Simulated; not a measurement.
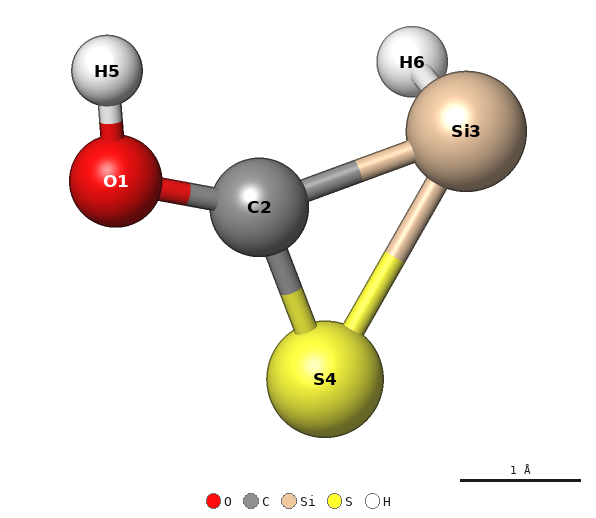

Atoms carry their numbers in the input. Computed geometry: PBE0-D4/def2-TZVP optimisation. No frequency run is at hand to confirm it as a minimum.

Which atoms are bonded, and how long are the bonds?

```json
{"bond": "O1–C2", "length (Å)": "1.305"}
{"bond": "O1–H5", "length (Å)": "0.967"}
{"bond": "C2–Si3", "length (Å)": "1.877"}
{"bond": "C2–S4", "length (Å)": "1.650"}
{"bond": "Si3–S4", "length (Å)": "2.404"}
{"bond": "Si3–H6", "length (Å)": "1.529"}
```

Time and hardware: the PBE0-D4/def2-TZVP run behind this (6 atoms in its input) took 22 s of wall time on 2 threads of AMD EPYC 7R43. The host was shared, and the program was a development build.
